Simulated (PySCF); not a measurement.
# NMR shielding calculation, with input and output: C7H9N

C7H9N, computed with GIAO PBE0/pcSseg-1 NMR shielding, non-relativistic, gas phase (PySCF 2.14.0).

The geometry comes from this level: GFN2-xTB, MD frame at 1000 fs, 300 K. It belongs to a series of runs on one base structure; here: MD frame at 1000 fs, 300 K. Figures and captions count atoms from 1; the log counts them from 0 in places.

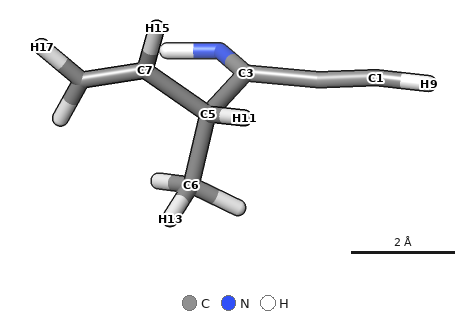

*The structure (stick view, seen on its broad side; atoms are numbered from 1 in the order of the input).*

Bond lengths as drawn: C–C 1.18 to 1.57 Å, C–H 1.03 to 1.12 Å, C–N 1.22 Å and H–N 1.02 Å.

## Key numbers

```csv
quantity,value
outcome,converged
total energy,−326.336296 hartree
HOMO,−7.43 eV
LUMO,−1.02 eV
dipole moment,2.24 D
"isotropic shielding, C",24.4 to 169.3 ppm
"isotropic shielding, N",−80.8 ppm
"isotropic shielding, H",20.1 to 31.1 ppm
hardware,"1 CPU thread, shared host"
wall time,61 s
peak memory,0.86 GiB
```

## Input
```
{"job": {"kind": "nmr", "xc": "PBE0", "basis": "pcSseg-1", "pop": false}, "charge": 0, "multiplicity": 1}
C     -2.627200     3.388400     1.331000
C     -2.445400     2.221900     1.410600
C     -1.837000     0.915500     1.538000
N     -2.260800     0.077600     2.313900
C     -0.858100     0.657900     0.337800
C     -1.633300    -0.089400    -0.742600
C      0.363200    -0.101400     0.917600
C      0.600600    -1.374300     0.831100
H     -2.982100     4.365400     1.179700
H     -1.826000    -0.840900     2.302900
H     -0.534000     1.653300    -0.038400
H     -2.451900     0.512100    -1.005300
H     -1.065600    -0.211600    -1.652100
H     -2.047400    -1.045200    -0.335300
H      1.114100     0.546700     1.409500
H      0.062600    -2.115000     0.359200
H      1.437600    -1.826900     1.292800
```

The first line tells a small driver script what to run in PySCF; the rest is the geometry in Å.

Launch command:
```bash
OMP_NUM_THREADS=1 python <driver script> task.json out
```

## Log
```
coarse grid: 14248 points
cycle   1  E = -326.2100809075  dE =  1.143e+00  |g| = 5.572e-01  |ddm| = 3.818e+00
cycle   2  E = -326.1723657883  dE =  3.772e-02  |g| = 7.152e-01  |ddm| = 1.446e+00
cycle   3  E = -326.2797811340  dE = -1.074e-01  |g| = 1.623e-01  |ddm| = 7.931e-01
cycle   4  E = -326.2858757699  dE = -6.095e-03  |g| = 3.908e-02  |ddm| = 1.941e-01
cycle   5  E = -326.2861806401  dE = -3.049e-04  |g| = 1.608e-02  |ddm| = 4.664e-02
cycle   6  E = -326.2862329149  dE = -5.227e-05  |g| = 6.690e-03  |ddm| = 1.496e-02
cycle   7  E = -326.2862438389  dE = -1.092e-05  |g| = 1.418e-03  |ddm| = 7.001e-03
cycle   8  E = -326.2862443270  dE = -4.882e-07  |g| = 1.847e-04  |ddm| = 1.540e-03
final grid: 137800 points
cycle   9  E = -326.3362814230  dE = -4.945e-05  |g| = 7.579e-03  |ddm| = 4.407e-02
cycle  10  E = -326.3362805144  dE =  9.086e-07  |g| = 7.867e-03  |ddm| = 1.498e-02
cycle  11  E = -326.3362958385  dE = -1.532e-05  |g| = 1.387e-03  |ddm| = 7.588e-03
cycle  12  E = -326.3362962779  dE = -4.394e-07  |g| = 4.871e-04  |ddm| = 1.394e-03
cycle  13  E = -326.3362963322  dE = -5.429e-08  |g| = 1.476e-04  |ddm| = 5.168e-04
cycle  14  E = -326.3362963371  dE = -4.941e-09  |g| = 4.537e-05  |ddm| = 1.749e-04
cycle  15  E = -326.3362963375  dE = -4.045e-10  |g| = 1.651e-05  |ddm| = 5.418e-05
```

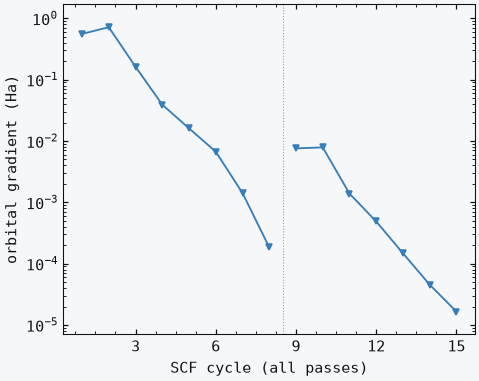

*Convergence of the self-consistent field: orbital gradient against the SCF cycle. The dotted line marks the change from a coarse to the final integration grid.*

The first 8 cycles use a coarse grid, the final grid takes over at cycle 9, and the field converges after 15 cycles in all.

```
converged SCF energy = -326.3362963375

GIAO shielding tensors (ppm)
atom      isotropic    diamagn.    paramagn.     s11        s22        s33       span
  0 C      101.084     258.983    -157.899     34.935     51.875    216.442    181.508
  1 C       95.947     260.711    -164.764    -13.163      8.462    292.541    305.704
  2 C       24.407     256.070    -231.663    -93.723     48.466    118.478    212.200
  3 N      -80.828     315.047    -395.874   -445.200    -79.376    282.094    727.294
  4 C      125.750     248.801    -123.051    105.441    119.717    152.092     46.651
  5 C      169.286     246.679     -77.393    148.885    172.035    186.938     38.054
  6 C       43.672     256.420    -212.748    -68.607     44.531    155.091    223.698
  7 C       71.781     255.582    -183.802    -35.559     68.080    182.821    218.381
  8 H       29.322      31.700      -2.379     25.214     25.349     37.402     12.188
  9 H       20.069      33.688     -13.619      8.347     23.017     28.843     20.496
 10 H       27.829      33.791      -5.962     24.803     27.465     31.220      6.417
 11 H       31.058      30.965       0.094     26.604     30.627     35.944      9.340
 12 H       30.860      31.560      -0.700     26.954     27.347     38.279     11.326
 13 H       30.123      30.936      -0.813     26.756     28.840     34.775      8.019
 14 H       25.134      32.237      -7.103     22.249     25.178     27.976      5.727
 15 H       27.198      35.103      -7.905     24.015     26.429     31.151      7.136
 16 H       26.821      31.368      -4.547     24.871     25.700     29.894      5.023
```

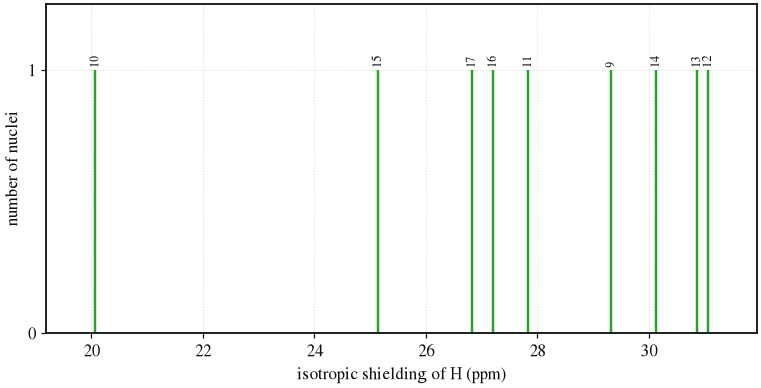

*Isotropic shieldings of the hydrogen nuclei in this fixed geometry, labelled by atom number; shielding grows to the right, so chemical shift grows to the left.*

The least shielded is H10 (20.1 ppm), the most shielded H12 (31.1 ppm).

Hardware used: one thread of Intel Xeon at 2.5 GHz. The machine was shared with other jobs.
